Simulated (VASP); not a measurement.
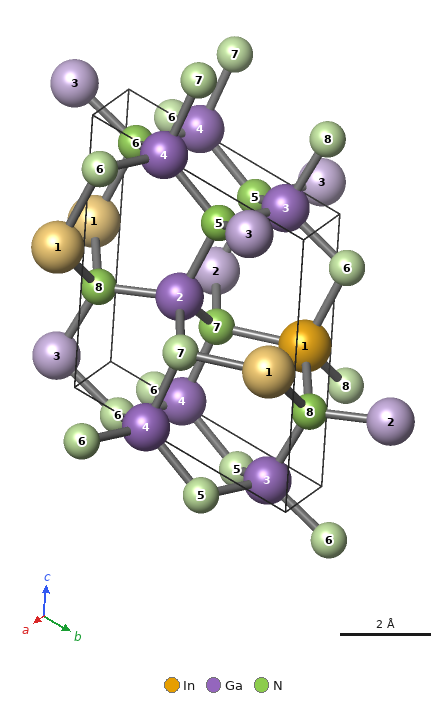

Figure 1. The input geometry (ball-and-stick view of the cell of the calculation, seen slightly off an axis; neighbours outside the cell are drawn fainter; atoms are numbered from 1 in the order of the input). An atom can appear more than once, as a periodic image. Near neighbours in the periodic cell (some may lie outside the picture): In has 4 N at 2.03 to 2.06 Å; Ga has 4 N at 1.87 to 1.95 Å; N has 4 Ga at 1.94 to 1.95 Å; N has 3 Ga at 1.90 to 1.91 Å and 1 In at 2.05 to 2.06 Å; N has 2 Ga at 1.87 Å and 2 In at 2.03 Å.

InGa3N4: band-structure run (part 1 of 2)

InGa3N4 (Cm, 8 atoms in the cell), computed with Kohn-Sham DFT of a periodic cell, LDA, VASP PAW LDA potentials, recommended, no spin polarisation (VASP 6.6.1).

### INCAR
```
SYSTEM = InGa3N4
PREC     = Accurate       ! precision mode
ENCUT    = 300            ! plane-wave cutoff, eV
EDIFF    = 1E-6           ! SCF threshold, eV
ISMEAR   = 0              ! smearing method
SIGMA    = 0.02           ! smearing width, eV
LREAL    = .FALSE.        ! projectors in reciprocal space
LASPH    = .TRUE.         ! aspherical terms in the spheres
NELM     = 80             ! most SCF steps
ALGO     = Fast           ! electronic algorithm
ISIF     = 2              ! what is computed and relaxed
LWAVE    = .FALSE.        ! write WAVECAR
LCHARG   = .FALSE.        ! write CHGCAR
GGA      = CA             ! functional
KPAR     = 2
```

### KPOINTS
```
regular mesh
0
G
  6 4 6
  0 0 0
```

### KPOINTS_OPT
```
path GXLTWRX1ZGYSW,L1Y,Y1Z
20
line-mode
reciprocal
 0.0000000000  0.0000000000  0.0000000000  G
 0.5471488351  0.0000000000 -0.2735744176  X

 0.5471488351  0.0000000000 -0.2735744176  X
 0.5471488351  0.3585534958 -0.4528511655  L

 0.5471488351  0.3585534958 -0.4528511655  L
 0.5000000000  0.5000000000 -0.5000000000  T

 0.5000000000  0.5000000000 -0.5000000000  T
 0.5000000000  0.5000000000 -0.2500000000  W

 0.5000000000  0.5000000000 -0.2500000000  W
 0.5000000000  0.0000000000  0.0000000000  R

 0.5000000000  0.0000000000  0.0000000000  R
 0.4528511649  0.0000000000  0.2735744176  X1

 0.4528511649  0.0000000000  0.2735744176  X1
 0.0000000000  0.0000000000  0.5000000000  Z

 0.0000000000  0.0000000000  0.5000000000  Z
 0.0000000000  0.0000000000  0.0000000000  G

 0.0000000000  0.0000000000  0.0000000000  G
 0.0000000000  0.6414465042 -0.3207232521  Y

 0.0000000000  0.6414465042 -0.3207232521  Y
 0.0000000000  0.5000000000  0.0000000000  S

 0.0000000000  0.5000000000  0.0000000000  S
 0.5000000000  0.5000000000 -0.2500000000  W

 0.4528511649  0.6414465042 -0.5471488345  L1
 0.0000000000  0.6414465042 -0.3207232521  Y

 0.0000000000  0.3585534958  0.3207232521  Y1
 0.0000000000  0.0000000000  0.5000000000  Z
```

### POSCAR
```
InGa3N4                                 
1.0
   -1.5822786443      2.7405870099     -0.0000000000
   -4.7588893168     -2.7475460286     -0.0090315341
    3.1779307765      0.0077211867      5.1807618502
  In              Ga              N             
     1     3     4
Direct
     0.2510700549187374    0.9201369099825304    0.5021401198370914
     0.7490502041814528    0.4124484822430873    0.4981004183630054
     0.4951207592242578    0.8285860878194148    0.9902415084483573
     0.0047089680381472    0.3384852474709293    0.0094179260767540
     0.9362948662793018    0.5993274683577324    0.8725897425585933
     0.4498478849063302    0.1199022328152054    0.8996957798142460
     0.1880995627971127    0.5029232771161641    0.3761991155974340
     0.6758076996546599    0.0281902941949361    0.3516153893045183
```

Run on 2 threads of Intel Xeon @ 2.50GHz (Skylake/Cascade Lake), 176 GiB of memory available, shared host.

Launched with:
```bash
cat potpaw_LDA.64/In_d/POTCAR potpaw_LDA.64/Ga_d/POTCAR potpaw_LDA.64/N/POTCAR > POTCAR
mpirun -np 2 vasp_std > vasp.out
```

### OSZICAR
```
N       E                     dE             d eps       ncg     rms          rms(c)
DAV:   1     0.653944522176E+03    0.65394E+03   -0.24414E+04  4267   0.218E+03
DAV:   2     0.544821944290E+02   -0.59946E+03   -0.57974E+03  4370   0.535E+02
DAV:   3    -0.539120642635E+02   -0.10839E+03   -0.10606E+03  4526   0.196E+02
DAV:   4    -0.615090101273E+02   -0.75969E+01   -0.75452E+01  5470   0.528E+01
DAV:   5    -0.616787041166E+02   -0.16969E+00   -0.16935E+00  5084   0.823E+00    0.180E+01
RMM:   6    -0.534413965119E+02    0.82373E+01   -0.24489E+01  5632   0.201E+01    0.793E+00
RMM:   7    -0.535351807624E+02   -0.93784E-01   -0.59322E+00  5736   0.119E+01    0.443E+00
RMM:   8    -0.534886463353E+02    0.46534E-01   -0.13514E+00  5625   0.671E+00    0.972E-01
RMM:   9    -0.535131765175E+02   -0.24530E-01   -0.51555E-01  6284   0.373E+00    0.519E-01
RMM:  10    -0.535366110763E+02   -0.23435E-01   -0.28463E-01  6295   0.196E+00    0.466E-01
[... 66 further cycles ...]
DAV:   1     0.494729827697E+05   -0.11384E+05     2297
DAV:   2     0.349997042943E+05   -0.14473E+05     2270
DAV:   3     0.322999530775E+05   -0.26998E+04     2598
DAV:   4     0.321342952600E+05   -0.16566E+03     2660
DAV:   5     0.321293219208E+05   -0.49733E+01     2788
DAV:   6     0.321291057080E+05   -0.21621E+00     3236
DAV:   7     0.321291018087E+05   -0.38994E-02     2844
DAV:   8     0.321291016782E+05   -0.13044E-03     3067
DAV:   9     0.321291016753E+05   -0.28776E-05     1964
DAV:  10     0.321291016751E+05   -0.25946E-06     1599
```

### Parts of OUTCAR
```
SYSTEM = InGa3N4
   PREC = Accurate
   ENCUT = 300
   EDIFF = 1E-6
   ISMEAR = 0
   LREAL = .FALSE.
   LASPH = .TRUE.
   NELM = 80
   ISIF = 2
   GGA = CA

 ion  position               nearest neighbor table
   1  0.251  0.920  0.502-   8 2.03   8 2.03   7 2.05   6 2.06   3 3.13   4 3.14   2 3.14   2 3.14
                             4 3.19   4 3.19   2 3.20   2 3.20   3 3.22   3 3.22
   2  0.749  0.412  0.498-   8 1.87   7 1.90   7 1.90   5 1.94   1 3.14   1 3.14   1 3.20   1 3.20

   3  0.495  0.829  0.990-   8 1.87   6 1.91   5 1.94   5 1.94   1 3.13   1 3.22   1 3.22
   4  0.005  0.338  0.009-   7 1.90   6 1.91   6 1.91   5 1.95   1 3.14   1 3.19   1 3.19
   5  0.936  0.599  0.873-   3 1.94   3 1.94   2 1.94   4 1.95
   6  0.450  0.120  0.900-   4 1.91   4 1.91   3 1.91   1 2.06
   7  0.188  0.503  0.376-   2 1.90   2 1.90   4 1.90   1 2.05
   8  0.676  0.028  0.352-   2 1.87   3 1.87   1 2.03   1 2.03

  LATTYP: Found a base centered monoclinic cell.
 ALAT       =    11.7045732625
 B/A-ratio  =     0.2703693012
 C/A-ratio  =     0.4694831119
 COS(beta)  =    -0.4665798333

  Lattice vectors:

 A1 = (   1.5809585403,   2.7398248419,  -5.1717303161)
 A2 = (   3.1632371846,  -0.0007621680,  -5.1717303161)
 A3 = (  -4.7588893168,  -2.7475460286,  -0.0090315341)

Analysis of symmetry for initial positions (statically):
=====================================================================
 Subroutine PRICEL returns:
 Original cell was already a primitive cell.

 Routine SETGRP: Setting up the symmetry group for a
 base centered monoclinic supercell.

 Subroutine GETGRP returns: Found  2 space group operations
 (whereof  2 operations were pure point group operations)
 out of a pool of  4 trial point group operations.

The static configuration has the point symmetry C_1h.

Analysis of symmetry for dynamics (positions and initial velocities):
=====================================================================
 Subroutine PRICEL returns:
 Original cell was already a primitive cell.

 Routine SETGRP: Setting up the symmetry group for a
 base centered monoclinic supercell.

 Subroutine GETGRP returns: Found  2 space group operations
 (whereof  2 operations were pure point group operations)
 out of a pool of  4 trial point group operations.

The dynamic configuration has the point symmetry C_1h.

 Subroutine INISYM returns: Found  2 space group operations
 (whereof  2 operations are pure point group operations),
 and found     1 'primitive' translations

----------------------------------------------------------------------------------------

                                     Primitive cell

  volume of cell :      90.0123

  direct lattice vectors                    reciprocal lattice vectors
    -1.582278644  2.740587010  0.000000000    -0.158137474  0.273584619  0.096595358
    -4.758889317 -2.747546029 -0.009031534    -0.157737714 -0.091069912  0.096893607
     3.177930777  0.007721187  5.180761850    -0.000274981 -0.000158761  0.193190717

  length of vectors
     3.164557294  5.495099478  6.077795405     0.330434059  0.206308717  0.193190978

  position of ions in fractional coordinates (direct lattice)
     0.251070055  0.920136910  0.502140120
     0.749050204  0.412448482  0.498100418
     0.495120759  0.828586088  0.990241508
     0.004708968  0.338485247  0.009417926
     0.936294866  0.599327468  0.872589743
     0.449847885  0.119902233  0.899695780
     0.188099563  0.502923277  0.376199116
     0.675807700  0.028190294  0.351615389

  ion indices of the primitive-cell ions
   primitive index   ion index
                 1           1
                 2           2
                 3           3
                 4           4
                 5           5
                 6           6
                 7           7
                 8           8

----------------------------------------------------------------------------------------

 KPOINTS: regular mesh

Automatic generation of k-mesh.
 Grid dimensions read from file:
 generate k-points for:    6    4    6

 Generating k-lattice:

  Cartesian coordinates                     Fractional coordinates (reciprocal lattice)
    -0.026356246  0.045597436  0.016099226     0.166666667 -0.000000000  0.000000000
    -0.039434429 -0.022767478  0.024223402     0.000000000  0.250000000  0.000000000
    -0.000045830 -0.000026460  0.032198453    -0.000000000  0.000000000  0.166666667

  Length of vectors
     0.055072343  0.051577179  0.032198496

  Shift w.r.t. Gamma in fractional coordinates (k-lattice)
     0.000000000  0.000000000  0.000000000

 Subroutine IBZKPT returns following result:
 ===========================================

 Found     47 irreducible k-points:

 Following reciprocal coordinates:
            Coordinates               Weight
  0.000000  0.000000  0.000000      1.000000
  0.166667  0.000000  0.000000      4.000000
  0.333333  0.000000  0.000000      4.000000
  0.500000  0.000000  0.000000      2.000000
  0.000000  0.250000 -0.000000      2.000000
  0.166667  0.250000 -0.000000      4.000000
  0.333333  0.250000  0.000000      4.000000
  0.500000  0.250000  0.000000      4.000000
 -0.333333  0.250000 -0.000000      4.000000
 -0.166667  0.250000 -0.000000      4.000000
  0.000000  0.500000 -0.000000      1.000000
  0.166667  0.500000  0.000000      4.000000
  0.333333  0.500000  0.000000      4.000000
  0.500000  0.500000  0.000000      2.000000
  0.000000  0.000000  0.166667      2.000000
  0.166667  0.000000  0.166667      4.000000
  0.333333  0.000000  0.166667      4.000000
  0.500000  0.000000  0.166667      4.000000
 -0.333333 -0.000000  0.166667      2.000000
  0.000000  0.250000  0.166667      2.000000
  0.166667  0.250000  0.166667      4.000000
  0.333333  0.250000  0.166667      4.000000
  0.500000  0.250000  0.166667      4.000000
 -0.333333  0.250000  0.166667      4.000000
 [... further k-points ...]
   k-points           NKPTS =     47   k-points in BZ     NKDIM =     47   number of bands    NBANDS=     43
   number of dos      NEDOS =    301   number of ions     NIONS =      8
   total plane-waves  NPLWV =  20736
   dimension x,y,z NGX =    18 NGY =   32 NGZ =   36
   dimension x,y,z NGXF=    36 NGYF=   64 NGZF=   72
   ions per type =               1   3   4
   NGX,Y,Z   is equivalent  to a cutoff of   9.46,  9.68,  9.85 a.u.
   NGXF,Y,Z  is equivalent  to a cutoff of  18.91, 19.36, 19.69 a.u.
 SYSTEM =  InGa3N4
   PREC   = accura    normal or accurate (medium, high low for compatibility)
   ISTART =      0    job   : 0-new  1-cont  2-samecut
   ICHARG =      2    charge: 1-file 2-atom 10-const
   ISPIN  =      1    spin polarized calculation?
   LNONCOLLINEAR =      F non collinear calculations
   LSORBIT =      F    spin-orbit coupling
   LASPH  =      T    aspherical Exc in radial PAW
   ENCUT  =  300.0 eV  22.05 Ry    4.70 a.u.   4.47  7.76  8.58*2*pi/ulx,y,z
   NELM   =     80;   NELMIN=  2; NELMDL= -5     # of ELM steps
   EDIFF  = 0.1E-05   stopping-criterion for ELM
   LREAL  =      F    real-space projection
   EDIFFG = 0.1E-04   stopping-criterion for IOM
   NSW    =      0    number of steps for IOM
   IBRION =     -1    ionic relax: 0-MD 1-quasi-New 2-CG
   NFREE  =      0    steps in history (QN), initial steepest desc. (CG)
   ISIF   =      2    stress and relaxation
   ISYM   =      2    0-nonsym 1-usesym 2-fastsym
   POTIM  = 0.5000    time-step for ionic-motion
   TEBEG  =    0.0;   TEEND  =   0.0 temperature during run
   PSTRESS=    0.0 pullay stress
   NELECT =      72.0000    total number of electrons
   NUPDOWN=      -1.0000    fix difference up-down
   EMIN   =  10.00;   EMAX   =-10.00  energy-range for DOS
   EFERMI =   0.00;   METHOD = LEGACY
   ISMEAR =     0;   SIGMA  =   0.02  broadening in eV -4-tet -1-fermi 0-gaus
   EFERMI_NEDOS =   21; number of points for ismear=-14 and -15
   IALGO  =     68    algorithm
   IMIX   =      4    mixing-type and parameters
     AMIX     =   0.40;   BMIX     =  1.00
     AMIX_MAG =   1.60;   BMIX_MAG =  1.00
  volume/ion in A,a.u.               =      11.25        75.93
  Fermi-wavevector in a.u.,A,eV,Ry     =   1.519679  2.871776 31.421611  2.309423
  Thomas-Fermi vector in A             =   2.628632
   LORBIT       =      0    0 simple, 1 ext, 2 COOP (PROOUT), +10 PAW based schemes
   GGA     = CA    functional components
   LHFCALC =     F    Hartree Fock is set to
   AEXX    =    0.0000 exact exchange contribution
   IVDW    =     0    specifies the selected vdW correction
   LEPSILON=     F    determine dielectric tensor
   LRPA    =     F    only Hartree local field effects (RPA)
 non-spin polarized calculation
 RMM-DIIS sequential band-by-band and
 Gauss-broadening in eV      SIGMA  =   0.02
  energy-cutoff  :      300.00
  volume of cell :       90.01
 maximum number of plane-waves:      1082
 NGX is ok and might be reduce to    18
   NGX =  9   NGY = 15   NGZ = 17

 number of electron      72.0000032 magnetization

 Free energy of the ion-electron system (eV)
  ---------------------------------------------------
  ext. energy  EPLUGINS =         0.00000000
  ---------------------------------------------------
  free energy    TOTEN  =       -53.54549001 eV

  energy without entropy =      -53.54549001  energy(sigma->0) =      -53.54549001

 E-fermi :   6.9090     XC(G=0): -12.3641     alpha+bet :-14.8112
```

The LDA band structure behind this (8 atoms in its input) took 4.3 min (wall time) on 2 MPI ranks of Intel Xeon Platinum 8259CL (Skylake/Cascade Lake). The machine was shared with other jobs, which can slow a run.
